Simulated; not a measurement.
## Geometry relaxation, with input and output: BF2 (part 1 of 2)

- system: BF2 (I4/mmm, 3 atoms in the cell)
- method: DFT PBE, scalar-relativistic, plane waves, PAW

The structure was made by swapping elements on the sites of another compound; it need not be a known phase. The run did not end well. It belongs to a series of runs on one base structure; here: Ti2Pd type (I4/mmm, No. 139). Figures and captions count atoms from 1; the log counts them from 0 in places.

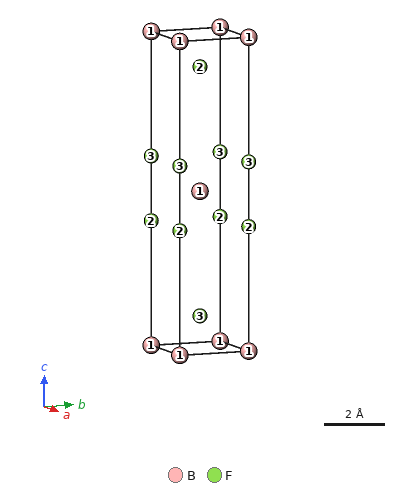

**Figure 1.** The structure as given in the input (ball-and-stick view of the cell 2 times as large as that of the calculation, set on its symmetry axes, seen slightly off an axis; atoms are numbered from 1 in the order of the input).

**Outcome**

```tsv
quantity	value
outcome	stopped at the time limit
space group (tolerance 0.01 Å)	I4/mmm (139)
final cell	a = 5.744 Å, b = 5.744 Å, c = 5.744 Å, α = 154.85°, β = 154.85°, γ = 35.87°
hardware	1 thread of Intel Xeon @ 2.70GHz, 189 GiB of memory available, shared host
wall time	15 min
peak memory	1.2 GiB
```

The run was cut off by its time limit, so the output is incomplete. The program warns: some starting moments were not kept.

**Input**
```yaml
crystal:
  lattice:
    - [-1.2501392996, 1.2501392996, 5.3190379259]
    - [1.2501392996, -1.2501392996, 5.3190379259]
    - [1.2501392996, 1.2501392996, -5.3190379259]
  atoms:
    - { symbol: B, position: [0.0, 0.0, 0.0], spin: 0.15 }
    - { symbol: F, position: [0.396937758, 0.396937758, 0.0] }
    - { symbol: F, position: [0.603062242, 0.603062242, 0.0] }
basis:
  ecutwfc: 420
kpoints:
  mp_grid: { grid: [26, 26, 26] }
hamiltonian:
  xc: pbe
scf:
  occupations: { method: gaussian, width: 0.1 }
output:
  forces: true
  stress: true
  eigenvalues: true
  populations: true
magnetization:
  spin_polarized: true
relax:
  adjacent_minimum: "off"
  f_tol: 0.01
  max_steps: 80
  cell: { stress_tol: 0.05 }
```

Run as:
```bash
dft run input.yaml --threads 1 --pin off --max-ram 2560MiB --backend cpu --events-out ev --progress --plain --runs-dir out
```

**Log**
```
basis.fft_grid_basis auto: the FFT boxes are laid along the combinations [[1, 0, 1], [0, 1, 1], [0, 0, 1]] of the cell's own vectors, 2.500, 2.500 and 5.605 Å long. The dense box has 18×18×40 points. Along the cell's own vectors, as sized, it would have 40×40×40, 4.94 times as many. Of the 16 symmetry operations that the crystal satisfies within crystal.symmetry.tolerance (time reversal apart; of a slab, those that keep its plane) the dense box along the cell's own vectors carries 16, and the one as laid loses 12 of those. basis.fft_grid_basis: typed keeps the cell's own vectors: state it where this run's energies or levels are differenced outside the engine with another run's, or held beside a run that keeps those vectors.
Engine: dft, x86_64-unknown-linux-gnu
Pseudopotentials: kind: paw
Pseudopotential: B, paw, valence charge 3, recommended cutoff 420 eV (normal), B.paw
Pseudopotential: F, paw, valence charge 7, recommended cutoff 420 eV (normal), F.paw
Functional definition: PBE
  parameter kappa = 0.804
  parameter beta = 0.06672455060314922
  exchange = pbe_x(kappa = kappa, mu = beta*pi^2/3)
  correlation = pbe_c(beta = beta)
Crystal: 3 atoms, lattice volume = 33.251 Å³
Basis set: ecut = 420 eV, 633 PW (Γ), FFT grids on a1+a3, a2+a3, a3, exchange–correlation on 36×36×80 points (8 copies of the dense FFT grid, shifted against one another)
Bands: 13, of which v1, the nominal top of the filled ones, is band 9 counted from 1 (8 counted from 0)
Symmetry: 16 space group operations
Space group: I4/mmm (ITA 139), of the structure as read, at distance tolerance 3.2e-5 Å
Magnetic group: BNS 139.531 (UNI 1191), of the structure as read, at distance tolerance 3.2e-5 Å
k-points: 1330 of 17576
Non-local potential: B, projectors of the file, l = 0: 2, l = 1: 2, l = 2: 1
Non-local potential: F, projectors of the file, l = 0: 2, l = 1: 2, l = 2: 1
PAW form: soft (Blöchl's): semilocal exchange-correlation on the pseudo side does not see the compensation charge
PAW one-centre angular grid: B, 110 points (default); XC on 64 Gauss nodes
PAW one-centre angular grid: F, 110 points (default); XC on 64 Gauss nodes
Initial density: superposition of atomic densities (chi_scale 0.1, normalization cell, long waves kept (reshape's long-wave potential 0.53 eV rms))
Starting moments: Σ|m| = 0.15 μB on 1 of 3 sites
Initial wavefunctions: pseudopotential atomic-orbital guess
Functional: x = pbe(κ = 0.804, μ = 0.2195149727645171), c = pbe(β = 0.06672455060314922)
iter 1 solved again at ethr=1.13e-3 eV; its pass at ethr=3.10e-3 eV (dr2=1.92e-1 eV) is discarded
SCF iter   1: F=—  HF=-1766.932419 eV  |F-HF|=—  |Δ(HF+E_count)|=         —  Δρ=1.72e-2 (↑1.72e-2 ↓1.64e-2)  dr2=1.93e-1  dr2_m=1.10e-3  M=0.095 μB ∫|m|=0.095 μB  β_m=0.30  ethr=1.13e-3  ⟨swp⟩=1.0  Hψ=236443  notcnv=0
preconditioner: auto → none  [metal: Δε(μ)=0.000 eV  Ē_g=15.271 eV  σ=0.100 eV  W_gap=0.00  n_scr=4 (ndim 8)  ℏωp=26.6 eV  f_vac=0.189  D(μ)=1.38/eV (n_scr^D=12)  sad-step TF]
SCF iter   2: F=—  HF=-1766.911614 eV  |F-HF|=—  |Δ(HF+E_count)|=   2.08e-2  Δρ=1.17e-2 (↑1.17e-2 ↓1.15e-2)  dr2=9.15e-2  dr2_m=7.26e-4  M=0.086 μB ∫|m|=0.086 μB  β_m=0.30  ethr=1.13e-3  ⟨swp⟩=2.0  Hψ=43119  notcnv=0
SCF iter   3: F=—  HF=-1766.892300 eV  |F-HF|=—  |Δ(HF+E_count)|=   1.93e-2  Δρ=3.91e-3 (↑3.91e-3 ↓3.84e-3)  dr2=1.18e-2  dr2_m=4.68e-4  M=0.080 μB ∫|m|=0.080 μB  β_m=0.30  ethr=5.38e-4  ⟨swp⟩=3.0  Hψ=64564  notcnv=0
SCF iter   4: F=—  HF=-1766.890930 eV  |F-HF|=—  |Δ(HF+E_count)|=   1.37e-3  Δρ=1.92e-3 (↑1.63e-3 ↓1.92e-3)  dr2=1.04e-3  dr2_m=3.01e-4  M=0.075 μB ∫|m|=0.075 μB  β_m=0.30  ethr=6.93e-5  ⟨swp⟩=2.3  Hψ=57675  notcnv=0
SCF iter   5: F=—  HF=-1766.891508 eV  |F-HF|=—  |Δ(HF+E_count)|=   5.79e-4  Δρ=8.75e-4 (↑8.75e-4 ↓8.03e-4)  dr2=2.46e-5  dr2_m=2.02e-4  M=0.070 μB ∫|m|=0.070 μB  β_m=0.30  ethr=6.10e-6  ⟨swp⟩=2.8  Hψ=58560  notcnv=0
SCF iter   6: F=—  HF=-1766.891690 eV  |F-HF|=—  |Δ(HF+E_count)|=   1.82e-4  Δρ=7.05e-4 (↑6.91e-4 ↓7.05e-4)  dr2=7.16e-6  dr2_m=1.42e-4  M=0.066 μB ∫|m|=0.066 μB  β_m=0.30  ethr=1.45e-7  ⟨swp⟩=2.4  Hψ=53360  notcnv=0
SCF iter   7: F=—  HF=-1766.891822 eV  |F-HF|=—  |Δ(HF+E_count)|=   1.32e-4  Δρ=5.90e-4 (↑5.90e-4 ↓5.87e-4)  dr2=3.98e-7  dr2_m=1.05e-4  M=0.062 μB ∫|m|=0.062 μB  β_m=0.30  ethr=4.21e-8  ⟨swp⟩=2.0  Hψ=53672  notcnv=0
SCF iter   8: F=—  HF=-1766.891918 eV  |F-HF|=—  |Δ(HF+E_count)|=   9.61e-5  Δρ=5.19e-4 (↑5.15e-4 ↓5.19e-4)  dr2=8.02e-8  dr2_m=8.15e-5  M=0.058 μB ∫|m|=0.058 μB  β_m=0.30  ethr=2.34e-9  ⟨swp⟩=2.6  Hψ=61285  notcnv=0
SCF iter   9: F=—  HF=-1766.891974 eV  |F-HF|=—  |Δ(HF+E_count)|=   5.56e-5  Δρ=4.66e-4 (↑4.65e-4 ↓4.66e-4)  dr2=6.62e-9  dr2_m=6.60e-5  M=0.054 μB ∫|m|=0.054 μB  β_m=0.30  ethr=4.72e-10  ⟨swp⟩=3.0  Hψ=71921  notcnv=0
SCF iter  10: F=—  HF=-1766.892034 eV  |F-HF|=—  |Δ(HF+E_count)|=   6.04e-5  Δρ=4.27e-4 (↑4.26e-4 ↓4.27e-4)  dr2=1.92e-9  dr2_m=5.54e-5  M=0.050 μB ∫|m|=0.051 μB  β_m=0.30  ethr=3.89e-11  ⟨swp⟩=3.7  Hψ=81466  notcnv=0
SCF iter  11: F=—  HF=-1766.892084 eV  |F-HF|=—  |Δ(HF+E_count)|=   4.95e-5  Δρ=3.96e-4 (↑3.96e-4 ↓3.96e-4)  dr2=6.93e-10  dr2_m=4.79e-5  M=0.047 μB ∫|m|=0.048 μB  β_m=0.30  ethr=1.13e-11  ⟨swp⟩=4.1  Hψ=93431  notcnv=0
Mixer restart at iter 11: flushing history
spin-set hold released at iteration 11 (site moments contracting): the magnetisation degrees of freedom join the quasi-Newton model from the next iteration; the mixer history was flushed
SCF iter  12: F=—  HF=-1766.892125 eV  |F-HF|=—  |Δ(HF+E_count)|=   4.12e-5  Δρ=3.72e-4 (↑3.72e-4 ↓3.72e-4)  dr2=2.91e-9  dr2_m=4.22e-5  M=0.044 μB ∫|m|=0.045 μB  β_m=0.24  ethr=4.08e-12  ⟨swp⟩=4.2  Hψ=96855  notcnv=0
SCF iter  13: F=—  HF=-1766.892233 eV  |F-HF|=—  |Δ(HF+E_count)|=   1.08e-4  Δρ=3.03e-4 (↑3.02e-4 ↓3.03e-4)  dr2=1.45e-8  dr2_m=2.78e-5  M=0.034 μB ∫|m|=0.035 μB  β_m=0.30  ethr=4.08e-12  ⟨swp⟩=5.1  Hψ=114880  notcnv=0
SCF iter  14: F=—  HF=-1766.892317 eV  |F-HF|=—  |Δ(HF+E_count)|=   8.44e-5  Δρ=1.96e-4 (↑1.96e-4 ↓1.92e-4)  dr2=1.89e-6  dr2_m=1.10e-5  M=0.022 μB ∫|m|=0.022 μB  β_m=0.49  ethr=4.08e-12  ⟨swp⟩=5.1  Hψ=119728  notcnv=0
SCF iter  15: F=—  HF=-1766.892382 eV  |F-HF|=—  |Δ(HF+E_count)|=   6.52e-5  Δρ=8.56e-5 (↑3.52e-5 ↓8.56e-5)  dr2=4.11e-6  dr2_m=2.12e-7  M=-0.001 μB ∫|m|=0.001 μB  β_m=0.39  ethr=4.08e-12  ⟨swp⟩=6.0  Hψ=128450  notcnv=0
SCF iter  16: F=—  HF=-1766.892382 eV  |F-HF|=—  |Δ(HF+E_count)|=   9.04e-7  Δρ=1.21e-5 (↑1.04e-5 ↓1.21e-5)  dr2=1.11e-8  dr2_m=2.67e-8  M=-0.000 μB ∫|m|=0.000 μB  β_m=0.69  ethr=4.08e-12  ⟨swp⟩=2.1  Hψ=186131  notcnv=0
SCF iter  17: F=—  HF=-1766.892382 eV  |F-HF|=—  |Δ(HF+E_count)|=   7.02e-8  Δρ=3.93e-6 (↑3.90e-6 ↓3.93e-6)  dr2=3.80e-10  dr2_m=4.33e-9  M=-0.000 μB ∫|m|=0.000 μB  β_m=0.83  ethr=4.08e-12  ⟨swp⟩=4.0  Hψ=101969  notcnv=0
SCF iter  18: F=—  HF=-1766.892382 eV  |F-HF|=—  |Δ(HF+E_count)|=   1.74e-8  Δρ=4.22e-7 (↑3.93e-7 ↓4.22e-7)  dr2=6.97e-11  dr2_m=3.25e-11  M=-0.000 μB ∫|m|=0.000 μB  β_m=0.80  ethr=2.23e-12  ⟨swp⟩=5.0  Hψ=141438  notcnv=0
SCF iter  19: F=-1766.892382 eV  HF=-1766.892382 eV  |F-HF|=2.05e-12  |Δ(HF+E_count)|=  9.23e-11  Δρ=1.26e-7 (↑7.68e-8 ↓1.26e-7)  dr2=8.36e-12  dr2_m=1.56e-12  M=0.000 μB ∫|m|=0.000 μB  ethr=1.00e-12  ⟨swp⟩=2.4  Hψ=72766  notcnv=0
WARN: the starting moments were not kept: the SCF closed with an absolute magnetisation of 1.4e-6 μB, where they sum to 0.15 μB in size (1 site). That is at most 0.1 of that sum. Measured as dr2_m measures the in/out step, that magnetisation stands 5.6e-13 eV from none, at or under the dr2_threshold of 1.0e-7 eV: it is no larger than a step whose dr2_m would equal this threshold. The system may hold no moment; this SCF shows only that its start led to no more than that. To try another start: raise the starting moments (crystal.atoms[].spin, magnetization.per_species, magnetization.initial_magnetization, or on a non-collinear deck that types none of these the spinor_matrix: blocks that start its atoms; where the total moment is fixed, keep their sum and leave initial_magnetization as it is; typed ones take the place of any that the run laid by itself, positive ones on a crystal's lanthanoids without a Hubbard term where scf.initial_density.shell_occupations: [] is typed) or, if the notice of its spin-set hold's release reads "site moments contracting" or "site moments show no strong build", lengthen the hold (scf.mixing.spin_hold: { on: { confirm: 4 } }). Each may lead to a state that holds a moment. A second SCF, from the converged charge density, with the starting moments and any scf.initial_density.shell_occupations laid on it anew, would have followed, and was not run: the deck does not ask for one (magnetization.retry_lost_moments is false, the default). To let it run, set magnetization.retry_lost_moments: true and run the deck again, where that key's refused combinations let it; where memory then withholds it, that run's warning says so.
SCF 1 converged in 19 iterations: F = -1766.892382 eV  dr2 = 8.36e-12
  greatest PAW one-centre occupation: 0.940 electrons in one spin orbital (limit 2), on the F atom at site 2 (counted from 0), in its partial waves of l = 0
relax step   1: F+E_penalty+E_count = -1766.89238168 eV  Δ(F+E_penalty+E_count) = +0.000e0 eV  max|allowed force component| = 5.366e-2 eV/Å  Δτ_max = 0.0000 Å  P = +0.018 GPa  Ω = 33.251 Å³  (19 SCF iters, dr2 threshold 1.00e-7 eV, accepted)
Crystal: 3 atoms, lattice volume = 33.507 Å³
Basis set: ecut = 420 eV, 665 PW (Γ), FFT grids on a1+a3, a2+a3, a3, exchange–correlation on 36×36×80 points (8 copies of the dense FFT grid, shifted against one another)
Initial density: handed on by an earlier stage of this run
Starting moments: Σ|m| = 0.15 μB on 1 of 3 sites; this step starts from the density that it was given
Initial wavefunctions: those handed on with the density
iter 1 solved again at ethr=1.02e-6 eV; its pass at ethr=3.10e-3 eV (dr2=1.73e-4 eV) is discarded
SCF iter   1: F=—  HF=-1766.891467 eV  |F-HF|=—  |Δ(HF+E_count)|=         —  Δρ=7.24e-4 (↑7.22e-4 ↓7.24e-4)  dr2=1.52e-4  dr2_m=8.73e-8  M=-0.000 μB ∫|m|=0.000 μB  β_m=0.30  ethr=1.02e-6  ⟨swp⟩=2.2  Hψ=231413  notcnv=0
preconditioner: auto → none  [metal: Δε(μ)=0.012 eV  Ē_g=15.007 eV  σ=0.100 eV  W_gap=0.07  n_scr=4 (ndim 8)  ℏωp=26.4 eV  f_vac=0.211  D(μ)=1.31/eV (n_scr^D=12)]
SCF iter   2: F=—  HF=-1766.891447 eV  |F-HF|=—  |Δ(HF+E_count)|=   2.00e-5  Δρ=4.91e-4 (↑4.90e-4 ↓4.91e-4)  dr2=4.90e-5  dr2_m=4.85e-8  M=-0.000 μB ∫|m|=0.000 μB  β_m=0.46  ethr=8.93e-7  ⟨swp⟩=1.0  Hψ=35247  notcnv=0
SCF iter   3: F=—  HF=-1766.891451 eV  |F-HF|=—  |Δ(HF+E_count)|=   3.99e-6  Δρ=1.80e-4 (↑1.77e-4 ↓1.80e-4)  dr2=1.22e-5  dr2_m=1.07e-8  M=-0.000 μB ∫|m|=0.000 μB  β_m=0.43  ethr=2.88e-7  ⟨swp⟩=2.6  Hψ=58871  notcnv=0
SCF iter   4: F=—  HF=-1766.891451 eV  |F-HF|=—  |Δ(HF+E_count)|=   7.67e-7  Δρ=5.95e-5 (↑5.95e-5 ↓5.87e-5)  dr2=7.96e-7  dr2_m=4.12e-9  M=-0.000 μB ∫|m|=0.000 μB  β_m=0.50  ethr=7.15e-8  ⟨swp⟩=2.1  Hψ=53253  notcnv=0
iter 5 did not close the SCF: its close was put off for a magnetic moment that had not settled (scf_convergence_deferred on its scf_iter line)
SCF iter   5: F=-1766.891451 eV  HF=-1766.891451 eV  |F-HF|=1.72e-8  |Δ(HF+E_count)|=   3.02e-7  Δρ=1.06e-5 (↑1.05e-5 ↓1.06e-5)  dr2=2.22e-8  dr2_m=1.43e-9  M=-0.000 μB ∫|m|=0.000 μB  β_m=0.57  ethr=1.53e-9  ⟨swp⟩=5.0  Hψ=146969  notcnv=0
iter 6 did not close the SCF: its close was put off for a magnetic moment that had not settled (scf_convergence_deferred on its scf_iter line)
SCF iter   6: F=-1766.891451 eV  HF=-1766.891451 eV  |F-HF|=1.86e-9  |Δ(HF+E_count)|=   2.04e-8  Δρ=2.31e-6 (↑2.31e-6 ↓2.17e-6)  dr2=6.75e-10  dr2_m=8.14e-10  M=-0.000 μB ∫|m|=0.000 μB  β_m=0.75  ethr=1.30e-10  ⟨swp⟩=1.0  Hψ=102813  notcnv=0
iter 7 did not close the SCF: its close was put off for a magnetic moment that had not settled (scf_convergence_deferred on its scf_iter line)
SCF iter   7: F=-1766.891451 eV  HF=-1766.891451 eV  |F-HF|=6.36e-10  |Δ(HF+E_count)|=   3.05e-9  Δρ=1.36e-6 (↑1.36e-6 ↓1.31e-6)  dr2=4.77e-12  dr2_m=5.42e-10  M=-0.000 μB ∫|m|=0.000 μB  β_m=0.88  ethr=3.97e-12  ⟨swp⟩=1.0  Hψ=102893  notcnv=0
iter 8 did not close the SCF: its close was put off for a magnetic moment that had not settled (scf_convergence_deferred on its scf_iter line)
SCF iter   8: F=-1766.891451 eV  HF=-1766.891451 eV  |F-HF|=8.55e-11  |Δ(HF+E_count)|=   2.38e-9  Δρ=7.39e-7 (↑6.63e-7 ↓7.39e-7)  dr2=2.35e-12  dr2_m=1.50e-10  M=-0.000 μB ∫|m|=0.000 μB  β_m=0.94  ethr=1.00e-12  ⟨swp⟩=1.0  Hψ=108070  notcnv=0
SCF iter   9: F=-1766.891451 eV  HF=-1766.891451 eV  |F-HF|=1.59e-12  |Δ(HF+E_count)|=  3.35e-10  Δρ=8.82e-8 (↑8.72e-8 ↓8.82e-8)  dr2=4.86e-13  dr2_m=2.05e-12  M=0.000 μB ∫|m|=0.000 μB  ethr=1.00e-12  ⟨swp⟩=1.0  Hψ=103690  notcnv=0
the starting moments were not kept: the SCF closed with an absolute magnetisation of 6.1e-6 μB, where they sum to 0.15 μB in size (1 site). That is at most 0.1 of that sum. Measured as dr2_m measures the in/out step, that magnetisation stands 1.2e-11 eV from none, at or under the dr2_threshold of 2.6e-7 eV: it is no larger than a step whose dr2_m would equal this threshold.
SCF 2 converged in 9 iterations: F = -1766.891451 eV  dr2 = 4.86e-13
[... from here on the iterations of each SCF are left out, up to the last one ...]
relax step   2: F+E_penalty+E_count = -1766.89145089 eV  Δ(F+E_penalty+E_count) = +9.308e-4 eV  max|allowed force component| = 2.780e-2 eV/Å  Δτ_max = 0.0101 Å  P = -0.042 GPa  Ω = 33.507 Å³  energy of the carried Pulay correction = -1.206e-3 eV  (9 SCF iters, dr2 threshold 2.60e-7 eV, accepted)
Crystal: 3 atoms, lattice volume = 33.506 Å³
Basis set: ecut = 420 eV, 649 PW (Γ), FFT grids on a1+a3, a2+a3, a3, exchange–correlation on 36×36×80 points (8 copies of the dense FFT grid, shifted against one another)
preconditioner: auto → none  [metal: Δε(μ)=0.012 eV  Ē_g=15.010 eV  σ=0.100 eV  W_gap=0.07  n_scr=4 (ndim 8)  ℏωp=26.4 eV  f_vac=0.210  D(μ)=1.32/eV (n_scr^D=12)]
the starting moments were not kept: the SCF closed with an absolute magnetisation of 7.3e-6 μB, where they sum to 0.15 μB in size (1 site). That is at most 0.1 of that sum. Measured as dr2_m measures the in/out step, that magnetisation stands 1.5e-11 eV from none, at or under the dr2_threshold of 3.0e-7 eV: it is no larger than a step whose dr2_m would equal this threshold.
SCF 3 converged in 5 iterations: F = -1766.891575 eV  dr2 = 2.59e-10
relax step   3: F+E_penalty+E_count = -1766.89157520 eV  Δ(F+E_penalty+E_count) = -1.243e-4 eV  max|allowed force component| = 2.931e-3 eV/Å  Δτ_max = 0.0000 Å  P = -0.001 GPa  Ω = 33.506 Å³  energy of the carried Pulay correction = -1.201e-3 eV  (5 SCF iters, dr2 threshold 3.00e-7 eV, accepted)
Crystal: 3 atoms, lattice volume = 33.569 Å³
preconditioner: auto → none  [metal: Δε(μ)=0.012 eV  Ē_g=15.008 eV  σ=0.100 eV  W_gap=0.07  n_scr=4 (ndim 8)  ℏωp=26.4 eV  f_vac=0.212  D(μ)=1.32/eV (n_scr^D=12)]
the starting moments were not kept: the SCF closed with an absolute magnetisation of 7.8e-6 μB, where they sum to 0.15 μB in size (1 site). That is at most 0.1 of that sum. Measured as dr2_m measures the in/out step, that magnetisation stands 2.4e-11 eV from none, at or under the dr2_threshold of 2.3e-8 eV: it is no larger than a step whose dr2_m would equal this threshold.
SCF 4 converged in 8 iterations: F = -1766.891298 eV  dr2 = 1.98e-12
relax step   4: F+E_penalty+E_count = -1766.89129835 eV  Δ(F+E_penalty+E_count) = +2.769e-4 eV  max|allowed force component| = 1.363e-3 eV/Å  Δτ_max = 0.0021 Å  P = -0.014 GPa  Ω = 33.569 Å³  energy of the carried Pulay correction = -1.498e-3 eV  (8 SCF iters, dr2 threshold 2.31e-8 eV, accepted)
Initial wavefunctions: pseudopotential atomic-orbital guess (no wavefunctions were taken with the density)
preconditioner: auto → none  [metal: Δε(μ)=0.012 eV  Ē_g=15.009 eV  σ=0.100 eV  W_gap=0.07  n_scr=4 (ndim 8)  ℏωp=26.4 eV  f_vac=0.212  D(μ)=1.32/eV (n_scr^D=12)]
the starting moments were not kept: the SCF closed with an absolute magnetisation of 3.4e-6 μB, where they sum to 0.15 μB in size (1 site). That is at most 0.1 of that sum. Measured as dr2_m measures the in/out step, that magnetisation stands 4.5e-12 eV from none, at or under the dr2_threshold of 3.0e-11 eV: it is no larger than a step whose dr2_m would equal this threshold.
SCF 5 converged in 6 iterations: F = -1766.893035 eV  dr2 = 4.46e-12
```
